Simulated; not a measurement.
# Gaps and decay in SnSe2/CdBr2 stacks, part 4 of 6

Wanted: band edges and complex bands along the stacking of SnSe2/CdBr2. The crystals are SnSe2 1T layers and CdBr2 1T layers, on a common net of side 3.84 Å (+0.0 % and -4.0 % against typed lattice constants near PBE's). Layer spacings come from each crystal relaxed along the normal on that net, and the joins take the mean spacing. The stacks are then relaxed. The first steps treat the bulk crystals alone. r2SCAN has lattice constants of its own, so the true strain differs.

r2SCAN+D3(BJ) DFT, plane waves, PAW files (the session's first sound run).

So far, gap on path (eV): step 3 (the bulk crystal and its band edges, strain 0, crystal SnSe2 1T layers) 0.890; step 5 (the bulk crystal and its band edges, strain -0.04, crystal CdBr2 1T layers) 3.51; step 7 (band edges of the superlattice, atomic layers of each crystal 9×3) 1.05.

## 8. Minibands and complex bands along the stacking, atomic layers of each crystal 9×3, gap between the searched band edges 1.05247 eV

This step: r2SCAN DFT, plane waves, PAW files; complex bands by layer matching along the plane's normal.

The whole cell is now the period, so open channels are minibands and Im kz is the decay through the stack.

The input, input.yaml:

```yaml
crystal:
  lattice:
    - [3.84, 0.0, 0.0]
    - [-1.92, 3.3255375505, 0.0]
    - [0.0, 0.0, 25.0916803443]
  atoms:
    - { symbol: Se, position: [0.3333333333, 0.6666666667, 0.0014007828] }
    - { symbol: Sn, position: [0.0, 0.0, 0.0638480907] }
    - { symbol: Se, position: [0.6666666667, 0.3333333333, 0.1263386542] }
    - { symbol: Se, position: [0.3333333333, 0.6666666667, 0.2471027604] }
    - { symbol: Sn, position: [0.0, 0.0, 0.3095488533] }
    - { symbol: Se, position: [0.6666666667, 0.3333333333, 0.3719949463] }
    - { symbol: Se, position: [0.3333333333, 0.6666666667, 0.4927590524] }
    - { symbol: Sn, position: [0.0, 0.0, 0.555249616] }
    - { symbol: Se, position: [0.6666666667, 0.3333333333, 0.6176969239] }
    - { symbol: Br, position: [0.3333333333, 0.6666666667, 0.7443763379] }
    - { symbol: Cd, position: [0.0, 0.0, 0.8095488533] }
    - { symbol: Br, position: [0.6666666667, 0.3333333333, 0.8747213687] }
kpoints:
  mp_grid: { grid: [8, 8, 2] }
scf:
  occupations: { method: fixed }
  max_iter: 120
hamiltonian:
  xc: r2scan
output:
  eigenvalues: true
  transmission:
    leads: [[0, 0]]
    kpoints: [[0.0, 0.0], [0.0, 0.4844]]
    e_range: [-1.5, 2.55]
    de: 0.06
```

Launch:

```console
$ dft run input.yaml --threads 4 --pin off --max-ram 10240MiB --backend cpu --events-out ev --progress --plain --runs-dir out
```

Numbers of over 12 decimals in the logs are rounded to 6 here.

The program printed:

```text
[...]
Crystal: 12 atoms, lattice volume = 320.422 Å³
Basis set: ecut = 500 eV, 8005 PW (Γ), exchange–correlation on 120×120×768 points (64 copies of the dense FFT grid, shifted against one another)
Bands: 104, of which v1, the nominal top of the filled ones, is band 86 counted from 1 (85 counted from 0)
Symmetry: 12 space group operations
[...]
k-points: 20 of 128
[...]
SCF iter   1: F=—  HF=-64845.424385 eV  |F-HF|=—  |Δ(HF+E_count)|=         —  Δρ=5.97e-3  dr2=1.87e-1  dr2_τ=4.10e-2  ethr=1.77e-3  ⟨swp⟩=4.5  Hψ=6478  notcnv=0  defer=306
[...]
SCF iter   8: F=-64845.477507 eV  HF=-64845.477507 eV  |F-HF|=1.91e-9  |Δ(HF+E_count)|=   2.38e-7  Δρ=2.52e-6  dr2=1.83e-8  dr2_τ=1.06e-9  ethr=5.81e-11  ⟨swp⟩=11.6  Hψ=9764  notcnv=0
SCF 1 converged in 8 iterations: F = -64845.477507 eV  dr2 = 1.83e-8
[...]
transmission: 36 of 72 steps passed
transmission: 72 of 72 steps passed
SCF converged after 8 iterations
Free energy (F): -64845.477507 eV
[...]
Internal energy: -64845.477507 eV  (E = F + TS)
E sigma→0 (E₀):  -64845.477507 eV
Fermi energy:    6.908808 eV
[...]
--- Band table (eV; the first three rows and the last of 20) ---
  k-point 0: bands = [... 82 lower, 6.7375, 6.7375, 6.7897, 6.7897, 8.5097, 9.1466, 9.4921, 10.2031, ... 14 higher]
  k-point 1: bands = [... 82 lower, 6.7385, 6.7385, 6.7893, 6.7893, 8.6254, 8.9743, 9.5896, 10.1724, ... 14 higher]
  k-point 2: bands = [... 82 lower, 6.7448, 6.8186, 6.8360, 6.9088, 9.3428, 9.4784, 9.6370, 10.4007, ... 14 higher]
  k-point 19: bands = [... 82 lower, 6.0111, 6.1820, 6.4046, 6.5419, 8.7073, 9.0033, 9.3464, 10.5965, ... 14 higher]
--- Transmission ---
  basis      : 127 plane waves across, 36 finite elements along
  points     : 2, as listed
  energies   : 68 from -1.500000 to 2.520000 eV about the Fermi level, 0.060000 eV apart; the leads are filled to 0.530163 eV, and channels, transmission and decay are at 0.540000 eV
  crystal 0  : Br2Cd1Se6Sn3, at the sites [0, 0], period 25.0917 Å: whole cells are its period
    offset         : up to 0.0000 Å between an atom of the period and one for which it stands
    channels       : 0.000000e0 a spin
    conductance    : none, the energies end too early or step too widely for 300 K: set another output.transmission.e_range or a lower de, or, where they end at an eighth of basis.ecutwfc, a higher one
    slowest decay  : 0.1474 /Å at (0.0000, 0.0000)
```

Wall time 25 s (4 threads of Intel Xeon Platinum 8488C (Sapphire Rapids), shared host); peak memory 2.2 GiB; 85 s of CPU time.

This step gave:

```yaml
decay_constant_at_the_filling_level_zone_centre: 0.1474 Å⁻¹
decay_constant_at_the_filling_level_slowest_listed_point: 0.1474 Å⁻¹
```

Lower lead, k parallel (0, 0); values up to 0.7182 1/Å, a degenerate pair printed once or twice; energies at which all values exceed this have no row. Table of Im kz of the slowest decaying states by energy, zero at the highest filled level on the SCF mesh:

| energy (eV) | decay 1 (Å⁻¹) | decay 2 (Å⁻¹) |
| --- | --- | --- |
| -1.380 | 0.0597 | - |
| -1.200 | 0.0534 | 0.627 |
| -1.020 | 0.554 | - |
| -0.780 | 0.0453 | 0.423 |
| -0.600 | 0.0648 | 0.124 |
| -0.420 | 0.0533 | 0.292 |
| -0.180 | 0.0431 | 0.143 |
| 0.000 | 0.100 | 0.372 |
| 0.180 | 0.125 | 0.478 |
| 0.420 | 0.143 | 0.553 |
| 0.600 | 0.149 | 0.590 |
| 0.780 | 0.150 | 0.616 |
| 1.020 | 0.142 | 0.641 |
| 1.200 | 0.129 | 0.654 |
| 1.380 | 0.105 | 0.664 |
| 1.620 | 0.671 | - |
| 1.800 | 0.0476 | 0.674 |
| 1.980 | 0.0456 | 0.674 |
| 2.220 | 0.672 | - |
| 2.400 | 0.0568 | 0.668 |

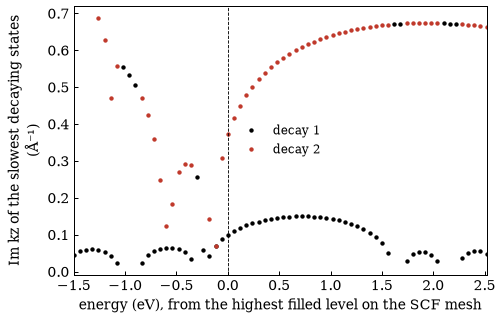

Im kz of the slowest decaying states against energy.

Lower lead, k parallel (0, 0.4844); values up to 0.7182 1/Å, a degenerate pair printed once or twice; energies at which all values exceed this have no row. Im kz of the slowest decaying states against energy, zero at the highest filled level on the SCF mesh:

| energy (eV) | decay 1 (Å⁻¹) | decay 2 (Å⁻¹) | decay 3 (Å⁻¹) | decay 4 (Å⁻¹) |
| --- | --- | --- | --- | --- |
| -1.500 | 0.153 | 0.194 | 0.260 | - |
| -1.020 | 0.103 | 0.141 | 0.281 | - |
| -0.480 | 0.133 | 0.163 | 0.188 | - |
| 0.000 | 0.224 | 0.229 | 0.297 | - |
| 0.480 | 0.225 | 0.229 | 0.403 | - |
| 1.020 | 0.110 | 0.172 | 0.459 | - |
| 1.500 | 0.187 | 0.195 | 0.486 | - |
| 1.980 | 0.244 | 0.250 | 0.498 | - |
| 2.520 | 0.245 | 0.274 | 0.501 | 0.700 |

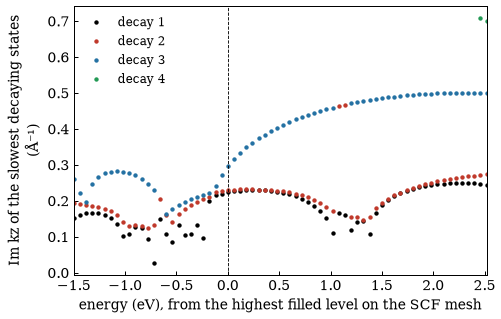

Im kz of the slowest decaying states against energy.

At the listed wavevectors the last open channel is at -0.24 eV and the next at +1.08 eV on the grid. At +0.54 eV, the grid energy nearest the filling level (the middle of the gap on the SCF mesh), the slowest state at the listed wavevectors decays with κ = 0.147 Å⁻¹, its amplitude falling by e over 6.8 Å.

## 9. Relaxing the interfaces, stack SnSe2 3 / CdBr2 12, atomic layers of each crystal 3×12

This step: r2SCAN+D3(BJ) DFT, plane waves, PAW files.

System of this step: SnSe2 (3) / CdBr2 (12). The cell holds 15 atoms: 2 Se, 1 Sn, 8 Br and 4 Cd. Cell: a = 3.840 Å, b = 3.840 Å, c = 32.179 Å, α = 90.0°, β = 90.0°, γ = 120.0°. Regions: 0: SnSe2, 3 atoms (2 Se and 1 Sn); 1: CdBr2, 12 atoms (8 Br and 4 Cd). The structure's axis is c.

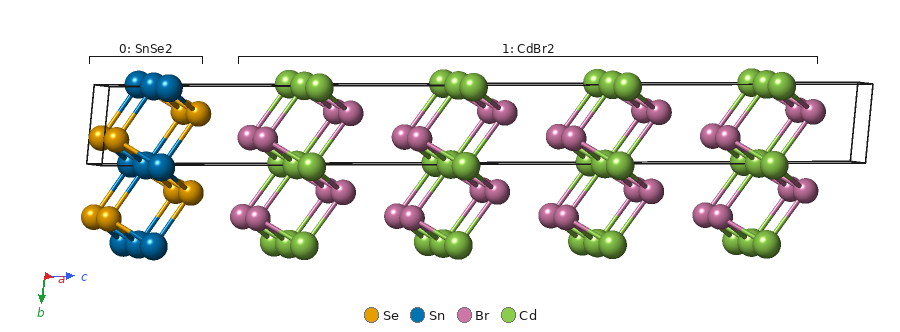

The cell of this step (selenium orange, tin blue, bromine pink, cadmium green). 2×2×1 cells are drawn. Some periodic images of atoms are drawn too.

The stack is relaxed at a fixed cell, since the spacings at the joins were only estimated. The total length stays as laid.

The input, input.yaml:

```yaml
crystal:
  lattice:
    - [3.84, 0.0, 0.0]
    - [-1.92, 3.3255375505, 0.0]
    - [0.0, 0.0, 32.1793003436]
  atoms:
    - { symbol: Se, position: [0.3333333333, 0.6666666667, 0.0] }
    - { symbol: Sn, position: [0.0, 0.0, 0.0487345717] }
    - { symbol: Se, position: [0.6666666667, 0.3333333333, 0.0974691435] }
    - { symbol: Br, position: [0.3333333333, 0.6666666667, 0.1950875404] }
    - { symbol: Cd, position: [0.0, 0.0, 0.245972661] }
    - { symbol: Br, position: [0.6666666667, 0.3333333333, 0.2968577817] }
    - { symbol: Br, position: [0.3333333333, 0.6666666667, 0.3969288142] }
    - { symbol: Cd, position: [0.0, 0.0, 0.4478139348] }
    - { symbol: Br, position: [0.6666666667, 0.3333333333, 0.4986990555] }
    - { symbol: Br, position: [0.3333333333, 0.6666666667, 0.598770088] }
    - { symbol: Cd, position: [0.0, 0.0, 0.6496552086] }
    - { symbol: Br, position: [0.6666666667, 0.3333333333, 0.7005403293] }
    - { symbol: Br, position: [0.3333333333, 0.6666666667, 0.8006113618] }
    - { symbol: Cd, position: [0.0, 0.0, 0.8514964824] }
    - { symbol: Br, position: [0.6666666667, 0.3333333333, 0.9023816031] }
kpoints:
  mp_grid: { grid: [8, 8, 2] }
scf:
  occupations: { method: fixed }
  max_iter: 120
hamiltonian:
  xc: r2scan
  dispersion: d3bj
output:
  eigenvalues: false
  forces: true
relax:
  f_tol: 0.02
  max_steps: 40
```

The program printed:

```text
[...]
Crystal: 15 atoms, lattice volume = 410.932 Å³
Basis set: ecut = 500 eV, 10287 PW (Γ), exchange–correlation on 120×120×960 points (64 copies of the dense FFT grid, shifted against one another)
Bands: 110, of which v1, the nominal top of the filled ones, is band 91 counted from 1 (90 counted from 0)
Symmetry: 12 space group operations
[...]
k-points: 20 of 128
[...]
SCF iter   1: F=—  HF=-72426.266785 eV  |F-HF|=—  |Δ(HF+E_count)|=         —  Δρ=5.33e-3  dr2=1.67e-1  dr2_τ=8.72e-2  ethr=1.77e-3  ⟨swp⟩=5.2  Hψ=7145  notcnv=0  defer=319
[...]
SCF iter   6: F=-72426.329110 eV  HF=-72426.329110 eV  |F-HF|=1.34e-7  |Δ(HF+E_count)|=   4.62e-6  Δρ=1.11e-5  dr2=7.08e-7  dr2_τ=7.80e-8  ethr=4.51e-9  ⟨swp⟩=3.0  Hψ=7749  notcnv=0
SCF 1 converged in 6 iterations: F = -72426.329110 eV  dr2 = 7.08e-7
[...]
relax step   1: F+E_penalty+E_count = -72426.32910965 eV  Δ(F+E_penalty+E_count) = +0.000e0 eV  max|allowed force component| = 2.481e-2 eV/Å  Δτ_max = 0.0000 Å  (6 SCF iters, dr2 threshold 1.00e-5 eV, accepted)
[...]
SCF iter   8: F=-72426.327099 eV  HF=-72426.327099 eV  |F-HF|=7.55e-9  |Δ(HF+E_count)|=   2.81e-8  Δρ=3.24e-6  dr2=4.13e-8  dr2_τ=2.27e-9  ethr=5.49e-11  ⟨swp⟩=5.0  Hψ=7416  notcnv=0
SCF 2 converged in 8 iterations: F = -72426.327099 eV  dr2 = 4.13e-8
relax step   2: F+E_penalty+E_count = -72426.32709859 eV  Δ(F+E_penalty+E_count) = +2.011e-3 eV  max|allowed force component| = 8.866e-2 eV/Å  Δτ_max = 0.0881 Å  (8 SCF iters, rejected (line search))
SCF iter   1: F=—  HF=-72426.019259 eV  |F-HF|=—  |Δ(HF+E_count)|=         —  Δρ=3.77e-3  dr2=5.19e-2  dr2_τ=8.14e-1  ethr=2.66e-4  ⟨swp⟩=5.2  Hψ=5589  notcnv=0  defer=334
[...]
SCF iter   7: F=-72426.329863 eV  HF=-72426.329863 eV  |F-HF|=2.23e-8  |Δ(HF+E_count)|=   3.39e-7  Δρ=3.53e-6  dr2=4.97e-8  dr2_τ=2.73e-9  ethr=5.49e-11  ⟨swp⟩=3.2  Hψ=9018  notcnv=0
SCF 3 converged in 7 iterations: F = -72426.329863 eV  dr2 = 4.97e-8
relax step   3: F+E_penalty+E_count = -72426.32986308 eV  Δ(F+E_penalty+E_count) = -7.534e-4 eV  max|allowed force component| = 1.364e-2 eV/Å  Δτ_max = 0.0429 Å  (7 SCF iters, accepted)
SCF iter   1: F=—  HF=-72426.240994 eV  |F-HF|=—  |Δ(HF+E_count)|=         —  Δρ=2.00e-3  dr2=1.47e-2  dr2_τ=2.28e-1  ethr=7.90e-5  ⟨swp⟩=5.4  Hψ=4933  notcnv=0  defer=339
[...]
SCF iter   7: F=-72426.329838 eV  HF=-72426.329838 eV  |F-HF|=2.07e-9  |Δ(HF+E_count)|=   8.87e-8  Δρ=1.48e-6  dr2=8.34e-9  dr2_τ=5.18e-10  ethr=5.49e-11  ⟨swp⟩=4.3  Hψ=7102  notcnv=0
SCF 4 converged in 7 iterations: F = -72426.329838 eV  dr2 = 8.34e-9
relax step   4: F+E_penalty+E_count = -72426.32983808 eV  Δ(F+E_penalty+E_count) = +2.501e-5 eV  max|allowed force component| = 1.390e-2 eV/Å  Δτ_max = 0.0269 Å  (7 SCF iters, accepted)
[...]
SCF iter   2: F=-72426.329838 eV  HF=-72426.329838 eV  |F-HF|=1.02e-9  |Δ(HF+E_count)|=  8.73e-11  Δρ=5.55e-7  dr2=1.90e-9  dr2_τ=9.02e-11  ethr=4.47e-12  ⟨swp⟩=3.9  Hψ=5309  notcnv=0
SCF 5 converged in 2 iterations: F = -72426.329838 eV  dr2 = 1.90e-9
SCF converged after 2 iterations
Free energy (F): -72426.329838 eV
[...]
Internal energy: -72426.329838 eV  (E = F + TS)
E sigma→0 (E₀):  -72426.329838 eV
Fermi energy:    5.844499 eV
[...]
--- Forces (eV/Å), atoms counted from 1 ---
  atom   1  Se     0.00000000     0.00000000     0.00331726
  atom   2  Sn     0.00000000     0.00000000     0.00000000
  atom   3  Se     0.00000000    -0.00000000    -0.00331726
  atom   4  Br    -0.00000000     0.00000000    -0.00323861
  atom   5  Cd    -0.00000000    -0.00000000    -0.00078547
  atom   6  Br     0.00000000    -0.00000000    -0.00742087
  atom   7  Br     0.00000000     0.00000000     0.00207115
  atom   8  Cd     0.00000000     0.00000000     0.00048984
  atom   9  Br     0.00000000    -0.00000000     0.01388809
  atom  10  Br     0.00000000     0.00000000    -0.01388809
  atom  11  Cd    -0.00000000    -0.00000000    -0.00048984
  atom  12  Br     0.00000000    -0.00000000    -0.00207115
  atom  13  Br     0.00000000     0.00000000     0.00742087
  atom  14  Cd     0.00000000     0.00000000     0.00078547
  atom  15  Br    -0.00000000    -0.00000000     0.00323861
  max |Σ_I F_I| component: 2.78e-17 eV/Å
--- Relaxed structure (4 steps of the walk, 3 accepted, 0 SCFs on fresh bases) ---
  F+E_penalty+E_count = -72426.32983808 eV   max|allowed force component| = 1.390e-2 eV/Å
  atoms:
    - { symbol: Se, position: [0.333333, 0.666667, 1.3654118142891004e-5] }
    - { symbol: Sn, position: [0, 0, 0.048735] }
    - { symbol: Se, position: [0.666667, 0.333333, 0.097455] }
    - { symbol: Br, position: [0.333333, 0.666667, 0.196670] }
    - { symbol: Cd, position: [1.649467517611607e-18, 0, 0.247508] }
    - { symbol: Br, position: [0.666667, 0.333333, 0.298349] }
    - { symbol: Br, position: [0.333333, 0.666667, 0.397051] }
    - { symbol: Cd, position: [0, 0, 0.447870] }
    - { symbol: Br, position: [0.666667, 0.333333, 0.498686] }
    - { symbol: Br, position: [0.333333, 0.666667, 0.598784] }
    - { symbol: Cd, position: [0, 0, 0.649599] }
    - { symbol: Br, position: [0.666667, 0.333333, 0.700418] }
    - { symbol: Br, position: [0.333333, 0.666667, 0.799120] }
    - { symbol: Cd, position: [-1.6494675176116075e-18, 0, 0.849961] }
    - { symbol: Br, position: [0.666667, 0.333333, 0.900799] }
[...]
```

The job ended after 49 s (4 threads; peak memory 2.7 GiB; 3.2 min of CPU time).

The steps of the relaxation:

| step | energy less that of the first step (eV) | largest force component (eV/Å) |
| --- | --- | --- |
| 1 | 0.0000 | 0.0248 |
| 2 | 0.0020 | 0.0887 |
| 3 | -0.0008 | 0.0136 |
| 4 | -0.0007 | 0.0139 |

Relaxation step 2 was tried and not accepted.

The run keeps the 12 symmetry operations that it works with, so distortions that break them were not tested.

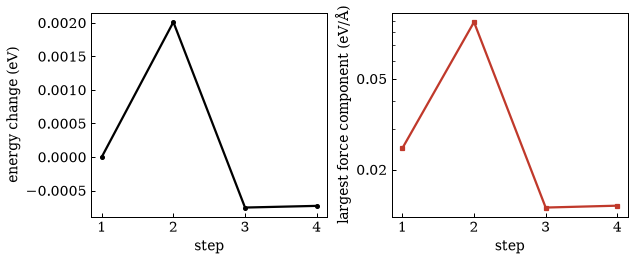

Energy and largest force along the relaxation.

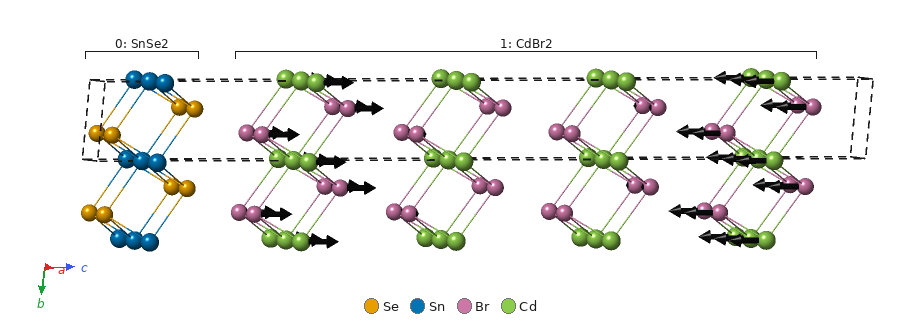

Displacements in the relaxation, exaggerated; the longest in the cell stands for 0.05 Å. 2×2×1 cells are drawn. Some periodic images of atoms are drawn too.

The atoms that moved most (Å):

| atom | dx | dy | dz | length |
| --- | --- | --- | --- | --- |
| Br15 | 0.000 | 0.000 | -0.051 | 0.051 |
| Br4 | 0.000 | 0.000 | 0.051 | 0.051 |
| Cd5 | 0.000 | 0.000 | 0.049 | 0.049 |
| Cd14 | 0.000 | 0.000 | -0.049 | 0.049 |
| Br13 | 0.000 | 0.000 | -0.048 | 0.048 |
| Br6 | 0.000 | 0.000 | 0.048 | 0.048 |

Final coordinates:

```cif
data_structure
_symmetry_space_group_name_H-M 'P 1'
_symmetry_Int_Tables_number 1
_cell_length_a 3.8400
_cell_length_b 3.8400
_cell_length_c 32.1793
_cell_angle_alpha 90.000
_cell_angle_beta 90.000
_cell_angle_gamma 120.000
_cell_volume 410.93
loop_
_atom_site_label
_atom_site_type_symbol
_atom_site_fract_x
_atom_site_fract_y
_atom_site_fract_z
_atom_site_occupancy
Se1 Se 0.33333 0.66667 0.00001 1
Sn2 Sn 0.00000 0.00000 0.04873 1
Se3 Se 0.66667 0.33333 0.09746 1
Br4 Br 0.33333 0.66667 0.19667 1
Cd5 Cd 0.00000 0.00000 0.24751 1
Br6 Br 0.66667 0.33333 0.29835 1
Br7 Br 0.33333 0.66667 0.39705 1
Cd8 Cd 0.00000 0.00000 0.44787 1
Br9 Br 0.66667 0.33333 0.49869 1
Br10 Br 0.33333 0.66667 0.59878 1
Cd11 Cd 0.00000 0.00000 0.64960 1
Br12 Br 0.66667 0.33333 0.70042 1
Br13 Br 0.33333 0.66667 0.79912 1
Cd14 Cd 0.00000 0.00000 0.84996 1
Br15 Br 0.66667 0.33333 0.90080 1
```

Numbers from this step:

| Item | Value |
| --- | --- |
| free energy | -72426.3298 eV |
| Fermi energy | 5.844 eV |

The largest force component on a free atom ends at 0.014 eV/Å.

(Continued in part 5 of 6.)

[Logs are printed without paths, hosts, clocks, repeated set-up lines and the standing remarks that a program may print on its own settings, such as how far it seeks lower states.]

[Hosts, paths, dates, database ids (printed as entryN), source tags and the programs' standing remarks are cut or masked in the printed files.]
